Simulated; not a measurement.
## Be62YC32: geometry relaxation (part 1 of 3)

Be62YC32 (defect cell, 95 atoms in the cell), computed with DFT, PBEsol, PAW, plane waves.

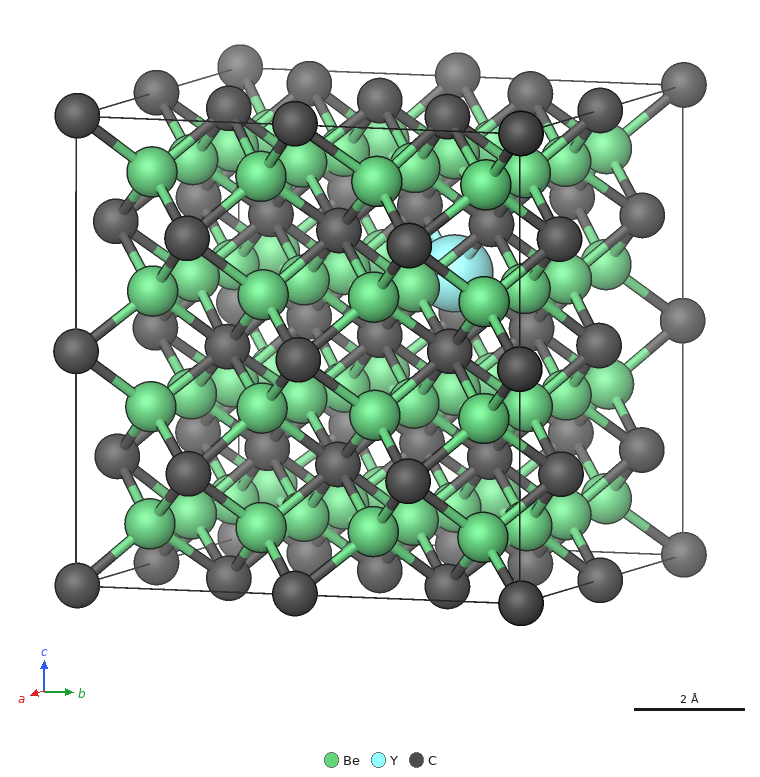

*The input geometry (ball-and-stick view of the cell of the calculation, seen slightly off an axis).*

Input:
```yaml
crystal:
  lattice:
    - [8.621276, 0.000000, 0.000000]
    - [0.000000, 8.621276, 0.000000]
    - [0.000000, 0.000000, 8.621276]
  atoms:
    - { symbol: Be, position: [0.376152, 0.126447, 0.125388] }
    - { symbol: Be, position: [0.374348, 0.126528, 0.624267] }
    - { symbol: Be, position: [0.373956, 0.626184, 0.127049] }
    - { symbol: Be, position: [0.874338, 0.120521, 0.123874] }
    - { symbol: Be, position: [0.876390, 0.127410, 0.619783] }
    - { symbol: Be, position: [0.877425, 0.624804, 0.126818] }
    - { symbol: Be, position: [0.873796, 0.624240, 0.625367], spin: 0.059 }
    - { symbol: Be, position: [0.126640, 0.371566, 0.124680] }
    - { symbol: Be, position: [0.127989, 0.374650, 0.629158], spin: 0.059 }
    - { symbol: Be, position: [0.128137, 0.875124, 0.128857] }
    - { symbol: Be, position: [0.128737, 0.874472, 0.627235], spin: 0.059 }
    - { symbol: Be, position: [0.626726, 0.376648, 0.123960] }
    - { symbol: Be, position: [0.626413, 0.376990, 0.627181] }
    - { symbol: Be, position: [0.623009, 0.877668, 0.122731] }
    - { symbol: Be, position: [0.627121, 0.875159, 0.627840] }
    - { symbol: Be, position: [0.122204, 0.125540, 0.373224] }
    - { symbol: Be, position: [0.129709, 0.122181, 0.875810] }
    - { symbol: Be, position: [0.129322, 0.624227, 0.376863], spin: 0.059 }
    - { symbol: Be, position: [0.124389, 0.623469, 0.872900], spin: 0.059 }
    - { symbol: Be, position: [0.624610, 0.122308, 0.374818] }
    - { symbol: Be, position: [0.625799, 0.125636, 0.873745] }
    - { symbol: Be, position: [0.628230, 0.624999, 0.374428] }
    - { symbol: Be, position: [0.623649, 0.625331, 0.875529] }
    - { symbol: Be, position: [0.127178, 0.121112, 0.131377] }
    - { symbol: Be, position: [0.127772, 0.127173, 0.625978] }
    - { symbol: Be, position: [0.124544, 0.624048, 0.125548] }
    - { symbol: Be, position: [0.626758, 0.123103, 0.119475] }
    - { symbol: Be, position: [0.625674, 0.128924, 0.624975] }
    - { symbol: Be, position: [0.624746, 0.622020, 0.124655] }
    - { symbol: Be, position: [0.629510, 0.626366, 0.621854], spin: 0.059 }
    - { symbol: Be, position: [0.377894, 0.377839, 0.373327] }
    - { symbol: Be, position: [0.378303, 0.376317, 0.875256] }
    - { symbol: Be, position: [0.370514, 0.873476, 0.374730] }
    - { symbol: Be, position: [0.375496, 0.874474, 0.872594] }
    - { symbol: Be, position: [0.877414, 0.374255, 0.380144] }
    - { symbol: Be, position: [0.876502, 0.371361, 0.873197] }
    - { symbol: Be, position: [0.873729, 0.872847, 0.376512] }
    - { symbol: Be, position: [0.874358, 0.877510, 0.874019] }
    - { symbol: Be, position: [0.373827, 0.373308, 0.123816] }
    - { symbol: Be, position: [0.372530, 0.375987, 0.623003], spin: 0.059 }
    - { symbol: Be, position: [0.377768, 0.875919, 0.120527] }
    - { symbol: Be, position: [0.373006, 0.875162, 0.621932], spin: 0.059 }
    - { symbol: Be, position: [0.873847, 0.370764, 0.125419] }
    - { symbol: Be, position: [0.876312, 0.376368, 0.621166] }
    - { symbol: Be, position: [0.874343, 0.870903, 0.123544] }
    - { symbol: Be, position: [0.876383, 0.874351, 0.625497] }
    - { symbol: Be, position: [0.378964, 0.126602, 0.374793] }
    - { symbol: Be, position: [0.371045, 0.123269, 0.875175] }
    - { symbol: Be, position: [0.377603, 0.626306, 0.376003], spin: 0.059 }
    - { symbol: Be, position: [0.375156, 0.623354, 0.879134], spin: 0.059 }
    - { symbol: Be, position: [0.874664, 0.122685, 0.373179] }
    - { symbol: Be, position: [0.872946, 0.124615, 0.872923] }
    - { symbol: Be, position: [0.871193, 0.626278, 0.373565] }
    - { symbol: Be, position: [0.877513, 0.633029, 0.872416] }
    - { symbol: Be, position: [0.123975, 0.373256, 0.378819] }
    - { symbol: Be, position: [0.124760, 0.372414, 0.873604] }
    - { symbol: Be, position: [0.119832, 0.877069, 0.372144] }
    - { symbol: Be, position: [0.125533, 0.874447, 0.873766] }
    - { symbol: Be, position: [0.628501, 0.372880, 0.375104] }
    - { symbol: Be, position: [0.625602, 0.371090, 0.877763] }
    - { symbol: Be, position: [0.627127, 0.880140, 0.376694] }
    - { symbol: Be, position: [0.623849, 0.874544, 0.873751] }
    - { symbol: Y, position: [0.374505, 0.623577, 0.624383], spin: 0.059 }
    - { symbol: C, position: [0.998099, 0.002260, 0.000878] }
    - { symbol: C, position: [0.000320, 0.000244, 0.499423] }
    - { symbol: C, position: [0.003431, 0.494633, 0.003021] }
    - { symbol: C, position: [0.002137, 0.501759, 0.500616], spin: 0.059 }
    - { symbol: C, position: [0.500593, 0.998050, 0.998315] }
    - { symbol: C, position: [0.502131, 0.996090, 0.497983] }
    - { symbol: C, position: [0.503376, 0.502396, 0.000895] }
    - { symbol: C, position: [0.497777, 0.500271, 0.500693], spin: 0.059 }
    - { symbol: C, position: [0.253231, 0.251684, 0.001484] }
    - { symbol: C, position: [0.248393, 0.249605, 0.504757] }
    - { symbol: C, position: [0.251156, 0.749138, 0.998311] }
    - { symbol: C, position: [0.247203, 0.750410, 0.498901], spin: 0.059 }
    - { symbol: C, position: [0.747731, 0.251833, 0.000152] }
    - { symbol: C, position: [0.747820, 0.248762, 0.492819] }
    - { symbol: C, position: [0.748337, 0.744562, 0.001261] }
    - { symbol: C, position: [0.749470, 0.750480, 0.502026] }
    - { symbol: C, position: [0.248540, 0.999254, 0.249546] }
    - { symbol: C, position: [0.251560, 0.001321, 0.749422] }
    - { symbol: C, position: [0.252769, 0.505614, 0.246585] }
    - { symbol: C, position: [0.251570, 0.500430, 0.751642], spin: 0.059 }
    - { symbol: C, position: [0.751104, 0.001620, 0.250186] }
    - { symbol: C, position: [0.750460, 0.998141, 0.750311] }
    - { symbol: C, position: [0.748050, 0.497921, 0.251536] }
    - { symbol: C, position: [0.750085, 0.500886, 0.749818] }
    - { symbol: C, position: [0.999943, 0.253256, 0.248267] }
    - { symbol: C, position: [0.998470, 0.249732, 0.749260] }
    - { symbol: C, position: [0.998923, 0.747946, 0.251146] }
    - { symbol: C, position: [0.002072, 0.751809, 0.753234], spin: 0.059 }
    - { symbol: C, position: [0.503289, 0.248834, 0.251339] }
    - { symbol: C, position: [0.497490, 0.254872, 0.748710] }
    - { symbol: C, position: [0.502914, 0.750095, 0.251391] }
    - { symbol: C, position: [0.498995, 0.752456, 0.746417], spin: 0.059 }
  symmetry: { detect: false }
kpoints:
  mp_grid: { grid: [1, 1, 1], shift: [0.25, 0.25, 0.25] }
hamiltonian:
  xc: pbesol
magnetization:
  spin_polarized: true
scf:
  occupations: { method: fermi_dirac, width: 0.01 }
relax:
  f_tol: 0.03
  max_steps: 80
  escape_saddle: false
  adjacent_minimum: "off"
output:
  forces: true
  eigenvalues: true
  populations: true
```

Machine: 8 threads of Intel Xeon, 14 GiB of memory available, shared host.

Run as:
```bash
dft run in.yaml --threads 8 --pin off --max-ram 13300MiB --runs-dir r --events-out ev --progress --plain
```

Output:
```
Pseudopotentials: kind: paw
Functional definition: PBEsol
  exchange = pbesol_x
  correlation = pbesol_c
Crystal: 95 atoms, lattice volume = 640.788 Å³
Basis set: ecut = 420 eV, 12533 PW (Γ), exchange–correlation on 120×120×120 points (8 copies of the dense FFT grid, shifted against one another)
Bands: 228, of which v1, the nominal top of the filled ones, is band 132 counted from 1 (131 counted from 0)
Symmetry: 1 space group operations
k-points: 1
Non-local potential: Be, projectors of the file, l = 0: 2, l = 1: 2, l = 2: 1
Non-local potential: Y, projectors of the file, l = 0: 3, l = 1: 2, l = 2: 2, l = 3: 1
Non-local potential: C, projectors of the file, l = 0: 2, l = 1: 2, l = 2: 1
PAW form: soft (Blöchl's): semilocal exchange-correlation on the pseudo side does not see the compensation charge
PAW frozen core: Be, regenerated for the run's functional, and the local potential with it (the file was generated under x = pbe(κ = 0.804, μ = 0.2195149727645171), c = pbe(β = 0.06672455060314922))
PAW frozen core: Y, regenerated for the run's functional, and the local potential with it (the file was generated under x = pbe(κ = 0.804, μ = 0.2195149727645171), c = pbe(β = 0.06672455060314922))
PAW frozen core: C, regenerated for the run's functional, and the local potential with it (the file was generated under x = pbe(κ = 0.804, μ = 0.2195149727645171), c = pbe(β = 0.06672455060314922))
PAW one-centre angular grid: Be, 110 points (default); XC on 64 Gauss nodes
PAW one-centre angular grid: Y, 590 points (default); XC on 64 Gauss nodes
PAW one-centre angular grid: C, 110 points (default); XC on 64 Gauss nodes
Initial density: superposition of atomic densities (chi_scale 0.1, normalization cell, long waves kept (reshape's long-wave potential 0.24 eV rms))
Starting moments: Σ|m| = 1.003 μB on 17 of 95 sites
Initial wavefunctions: pseudopotential atomic-orbital guess
Functional: x = pbesol(κ = 0.804, μ = 0.12345679012345678), c = pbesol(β = 0.046)
SCF iter   1: F=—  HF=-17335.143599 eV  |F-HF|=—  |Δ(HF+E_count)|=         —  Δρ=5.24e-2 (↑5.21e-2 ↓5.24e-2)  dr2=1.24e2  dr2_m=1.53e-2  M=0.509 μB ∫|m|=0.534 μB  β_m=0.30  ethr=3.10e-3  ⟨swp⟩=6.0  Hψ=2366  notcnv=0  defer=146
preconditioner: auto → Resta (q_TF=auto, 2.352 Å⁻¹)  ε∞=4.1  [insulator: Δε(μ)=0.022 eV  Ē_g=13.307 eV  σ=0.010 eV  W_gap=0.51  n_scr=146 (ndim 8)  ℏωp=23.4 eV  f_vac=0.000  D(μ)=37.05/eV (n_scr^D=364)  ε∞_Penn≈4.1]
spin=Collinear: Resta preconditioning applied to the charge; magnetization (m = ρ↑ − ρ↓) channel mixes plain (no charge-response kernel on spin).
SCF iter   2: F=—  HF=-17311.072424 eV  |F-HF|=—  |Δ(HF+E_count)|=    2.41e1  Δρ=3.02e-2 (↑3.02e-2 ↓3.00e-2)  dr2=4.03e1  dr2_m=1.09e-2  M=0.697 μB ∫|m|=0.715 μB  β_m=0.30  ethr=3.10e-3  ⟨swp⟩=3.0  Hψ=806  notcnv=0  defer=182
SCF iter   3: F=—  HF=-17300.542205 eV  |F-HF|=—  |Δ(HF+E_count)|=    1.05e1  Δρ=1.14e-2 (↑1.10e-2 ↓1.14e-2)  dr2=2.85e0  dr2_m=1.02e-2  M=0.817 μB ∫|m|=0.863 μB  β_m=0.30  ethr=3.10e-3  ⟨swp⟩=3.5  Hψ=956  notcnv=0  defer=176
SCF iter   4: F=—  HF=-17300.097602 eV  |F-HF|=—  |Δ(HF+E_count)|=   4.45e-1  Δρ=4.74e-3 (↑4.74e-3 ↓4.73e-3)  dr2=1.04e0  dr2_m=4.90e-3  M=0.878 μB ∫|m|=0.901 μB  β_m=0.30  ethr=1.08e-3  ⟨swp⟩=3.0  Hψ=508  notcnv=0  defer=176
SCF iter   5: F=—  HF=-17299.938055 eV  |F-HF|=—  |Δ(HF+E_count)|=   1.60e-1  Δρ=2.09e-3 (↑2.09e-3 ↓2.03e-3)  dr2=1.96e-1  dr2_m=3.43e-3  M=0.924 μB ∫|m|=0.955 μB  β_m=0.30  ethr=3.94e-4  ⟨swp⟩=2.0  Hψ=536  notcnv=0  defer=176
SCF iter   6: F=—  HF=-17299.910688 eV  |F-HF|=—  |Δ(HF+E_count)|=   2.74e-2  Δρ=9.96e-4 (↑9.96e-4 ↓8.65e-4)  dr2=6.42e-3  dr2_m=2.99e-3  M=0.955 μB ∫|m|=0.994 μB  β_m=0.30  ethr=7.45e-5  ⟨swp⟩=3.0  Hψ=500  notcnv=0  defer=176
SCF iter   7: F=—  HF=-17299.912918 eV  |F-HF|=—  |Δ(HF+E_count)|=   2.23e-3  Δρ=7.39e-4 (↑6.23e-4 ↓7.39e-4)  dr2=3.91e-3  dr2_m=2.10e-3  M=0.970 μB ∫|m|=1.018 μB  β_m=0.30  ethr=2.44e-6  ⟨swp⟩=2.0  Hψ=702  notcnv=0  defer=176
SCF iter   8: F=—  HF=-17299.913835 eV  |F-HF|=—  |Δ(HF+E_count)|=   9.17e-4  Δρ=4.69e-4 (↑4.67e-4 ↓4.69e-4)  dr2=1.70e-4  dr2_m=1.24e-3  M=0.978 μB ∫|m|=1.034 μB  β_m=0.30  ethr=1.49e-6  ⟨swp⟩=2.0  Hψ=488  notcnv=0  defer=176
Mixer restart at iter 8: flushing history
spin-set hold released at iteration 8 (site moments contracting): the magnetisation degrees of freedom join the quasi-Newton model from the next iteration; the mixer history was flushed
SCF iter   9: F=—  HF=-17299.914460 eV  |F-HF|=—  |Δ(HF+E_count)|=   6.25e-4  Δρ=3.78e-4 (↑3.64e-4 ↓3.78e-4)  dr2=7.99e-5  dr2_m=7.86e-4  M=0.984 μB ∫|m|=1.046 μB  β_m=0.63  ethr=6.48e-8  ⟨swp⟩=2.0  Hψ=541  notcnv=0  defer=176
SCF iter  10: F=—  HF=-17299.915481 eV  |F-HF|=—  |Δ(HF+E_count)|=   1.02e-3  Δρ=5.24e-5 (↑5.24e-5 ↓3.45e-5)  dr2=2.44e-5  dr2_m=7.83e-6  M=0.993 μB ∫|m|=1.083 μB  β_m=0.62  ethr=3.04e-8  ⟨swp⟩=3.0  Hψ=719  notcnv=0  defer=176
SCF iter  11: F=—  HF=-17299.915486 eV  |F-HF|=—  |Δ(HF+E_count)|=   4.86e-6  Δρ=1.57e-5 (↑1.54e-5 ↓1.57e-5)  dr2=1.49e-6  dr2_m=1.19e-6  M=0.994 μB ∫|m|=1.087 μB  β_m=0.76  ethr=8.56e-9  ⟨swp⟩=15.0  Hψ=3071  notcnv=0
SCF iter  12: F=—  HF=-17299.915487 eV  |F-HF|=—  |Δ(HF+E_count)|=   1.20e-6  Δρ=6.54e-6 (↑6.54e-6 ↓3.80e-6)  dr2=2.99e-7  dr2_m=1.18e-7  M=0.994 μB ∫|m|=1.087 μB  β_m=0.78  ethr=5.66e-10  ⟨swp⟩=2.5  Hψ=729  notcnv=0
SCF iter  13: F=-17299.915487 eV  HF=-17299.915487 eV  |F-HF|=1.27e-8  |Δ(HF+E_count)|=   9.30e-8  Δρ=1.85e-6 (↑1.40e-6 ↓1.85e-6)  dr2=2.58e-8  dr2_m=1.32e-8  M=0.994 μB ∫|m|=1.087 μB  ethr=1.14e-10  ⟨swp⟩=2.0  Hψ=695  notcnv=0
SCF 1 converged in 13 iterations: F = -17299.915487 eV  dr2 = 2.58e-8
  greatest PAW one-centre occupation: 0.995 electrons in one spin orbital (limit 2), on the Y atom at site 62 (counted from 0), in its partial waves of l = 0
relax step   1: F+E_penalty+E_count = -17299.91548710 eV  Δ(F+E_penalty+E_count) = +0.000e0 eV  max|allowed force component| = 6.674e0 eV/Å  Δτ_max = 0.0000 Å  (13 SCF iters, dr2 threshold 2.25e-5 eV, accepted)
Initial density: handed on by an earlier stage of this run
Starting moments: Σ|m| = 1.003 μB on 17 of 95 sites; this step starts from the density that it was given
Initial wavefunctions: those handed on with the density
iter 1 solved again at ethr=1.22e-3 eV; its pass at ethr=3.10e-3 eV (dr2=3.20e0 eV) is discarded
SCF iter   1: F=—  HF=-17306.809856 eV  |F-HF|=—  |Δ(HF+E_count)|=         —  Δρ=7.61e-3 (↑7.47e-3 ↓7.61e-3)  dr2=3.19e0  dr2_m=6.54e-3  M=0.976 μB ∫|m|=1.046 μB  β_m=0.30  ethr=1.22e-3  ⟨swp⟩=1.0  Hψ=1749  notcnv=0  defer=170
preconditioner: auto → Resta (q_TF=auto, 2.352 Å⁻¹)  ε∞=4.3  [insulator: Δε(μ)=0.033 eV  Ē_g=13.127 eV  σ=0.010 eV  W_gap=0.68  n_scr=146 (ndim 8)  ℏωp=23.7 eV  f_vac=0.000  D(μ)=27.82/eV (n_scr^D=250)  ε∞_Penn≈4.3]
spin=Collinear: Resta preconditioning applied to the charge; magnetization (m = ρ↑ − ρ↓) channel mixes plain (no charge-response kernel on spin).
SCF iter   2: F=—  HF=-17306.233898 eV  |F-HF|=—  |Δ(HF+E_count)|=   5.76e-1  Δρ=4.37e-3 (↑4.37e-3 ↓4.35e-3)  dr2=9.24e-1  dr2_m=2.46e-3  M=0.987 μB ∫|m|=1.061 μB  β_m=0.47  ethr=1.21e-3  ⟨swp⟩=2.0  Hψ=328  notcnv=0  defer=170
SCF iter   3: F=—  HF=-17305.995821 eV  |F-HF|=—  |Δ(HF+E_count)|=   2.38e-1  Δρ=9.29e-4 (↑9.13e-4 ↓9.29e-4)  dr2=1.53e-2  dr2_m=3.33e-4  M=0.988 μB ∫|m|=1.070 μB  β_m=0.59  ethr=3.52e-4  ⟨swp⟩=3.0  Hψ=566  notcnv=0  defer=176
SCF iter   4: F=—  HF=-17305.991876 eV  |F-HF|=—  |Δ(HF+E_count)|=   3.95e-3  Δρ=2.92e-4 (↑2.91e-4 ↓2.92e-4)  dr2=1.52e-3  dr2_m=3.95e-5  M=0.988 μB ∫|m|=1.071 μB  β_m=0.63  ethr=5.83e-6  ⟨swp⟩=2.0  Hψ=736  notcnv=0  defer=176
relax step   2: F+E_penalty+E_count = -17305.99166300 eV  Δ(F+E_penalty+E_count) = -6.076e0 eV  max|allowed force component| = 4.250e0 eV/Å  Δτ_max = 0.1959 Å  (6 SCF iters, dr2 threshold 1.00e-4 eV, accepted)
preconditioner: auto → Resta (q_TF=auto, 2.352 Å⁻¹)  ε∞=4.3  [insulator: Δε(μ)=0.028 eV  Ē_g=13.138 eV  σ=0.010 eV  W_gap=0.60  n_scr=146 (ndim 8)  ℏωp=23.7 eV  f_vac=0.000  D(μ)=33.52/eV (n_scr^D=304)  ε∞_Penn≈4.3]
spin=Collinear: Resta preconditioning applied to the charge; magnetization (m = ρ↑ − ρ↓) channel mixes plain (no charge-response kernel on spin).
relax step   3: F+E_penalty+E_count = -17308.37167089 eV  Δ(F+E_penalty+E_count) = -2.380e0 eV  max|allowed force component| = 2.009e0 eV/Å  Δτ_max = 0.1949 Å  (8 SCF iters, dr2 threshold 1.00e-4 eV, accepted)
preconditioner: auto → Resta (q_TF=auto, 2.352 Å⁻¹)  ε∞=4.3  [insulator: Δε(μ)=0.118 eV  Ē_g=13.127 eV  σ=0.010 eV  W_gap=0.99  n_scr=146 (ndim 8)  ℏωp=23.7 eV  f_vac=0.000  D(μ)=0.54/eV (n_scr^D=0)  ε∞_Penn≈4.3]
spin=Collinear: Resta preconditioning applied to the charge; magnetization (m = ρ↑ − ρ↓) channel mixes plain (no charge-response kernel on spin).
relax step   4: F+E_penalty+E_count = -17308.85678876 eV  Δ(F+E_penalty+E_count) = -4.851e-1 eV  max|allowed force component| = 8.158e-1 eV/Å  Δτ_max = 0.1944 Å  (7 SCF iters, dr2 threshold 1.00e-4 eV, accepted)
preconditioner: auto → Resta (q_TF=auto, 2.352 Å⁻¹)  ε∞=4.3  [insulator: Δε(μ)=0.203 eV  Ē_g=13.126 eV  σ=0.010 eV  W_gap=1.00  n_scr=146 (ndim 8)  ℏωp=23.7 eV  f_vac=0.000  D(μ)=0.01/eV (n_scr^D=0)  ε∞_Penn≈4.3]
spin=Collinear: Resta preconditioning applied to the charge; magnetization (m = ρ↑ − ρ↓) channel mixes plain (no charge-response kernel on spin).
```

The PBEsol relaxation behind this (95 atoms in its input) needed 66 s on 8 threads of Intel Xeon Platinum 8488C. The machine was shared, so the time is rough. The program was a development build.
